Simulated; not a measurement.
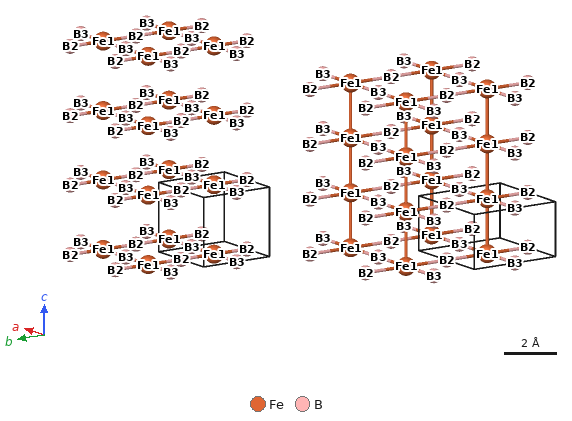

Two geometries of solid FeB2 (a generated structure, set up in P4/mmm) (coarse preliminary run), drawn at one scale. One is the start of a relaxation, the other its converged end. The picture is a ball-and-stick view of the cell of the calculation, repeated 2 × 2 × 3 with one cell outlined, seen from a free direction.

Method: DFT PBE, scalar-relativistic, plane waves, PAW. Set-up: plane-wave cutoff 420 eV; k-point mesh 6 × 6 × 6; occupations gaussian; smearing width 0.1 eV; collinear spin; cell and atoms relaxed; force threshold 0.04 eV/Å; at most 70 steps.

Which of the two is the end point?

The right one is the relaxed one. No atom moves by more than 0.005 Å relative to the cell. Cell: a = b 3.126 → 3.852 Å (+23.2 %), c 2.796 → 2.211 Å (−20.9 %). Volume +20.0 %. Near-neighbour distances that change, for instance: B2–B2 2.796 → 2.211 Å, Fe1–Fe1 2.796 → 2.211 Å, B2–B3 2.211 → 2.724 Å, Fe1–B2 1.563 → 1.926 Å. The space group stays P4/mmm (No. 123). The energy falls by 1730 meV per atom in 10 accepted moves (12 points after the start). All forces vanish by symmetry, so only the cell relaxes. Pressure: 106.48 GPa at the start and −0.01 GPa at the end. At 2 points the geometry stayed and the basis and grid were re-selected for the new cell (energy shift of 77.7 meV per atom at most each time). The program noted that the starting moments weren't kept. The run may lie on a higher electronic state than the lowest, so the end point isn't shown to be the ground-state structure.

Limits of the set-up: the k-point mesh is coarse for a cell with partly filled bands.

Run time: the PBE cell relaxation behind this (3 atoms in its input) needed 52 s on one thread of Arm Neoverse V2, with a peak memory of 0.31 GiB. Command: `dft run input.yaml --threads 1 --pin off --max-ram 2560MiB --backend cpu --events-out ev --progress --plain --runs-dir out`. The host was shared with other jobs. The program was a development build.
